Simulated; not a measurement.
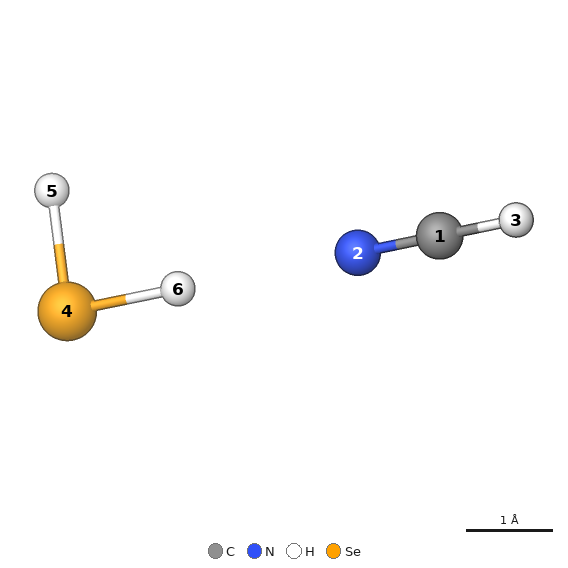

The computed structure is the end point of a PBE0-D4/def2-TZVP optimisation.

Estimate the angles N2–C1–H3, H5–Se4–H6.

```json
{"angle": "N2–C1–H3", "degrees": "180.0"}
{"angle": "H5–Se4–H6", "degrees": "91.4"}
```

The PBE0-D4/def2-TZVP relaxation behind this (6 atoms in its input) took 8 s on 2 threads (processor not recorded). The program was a development build.
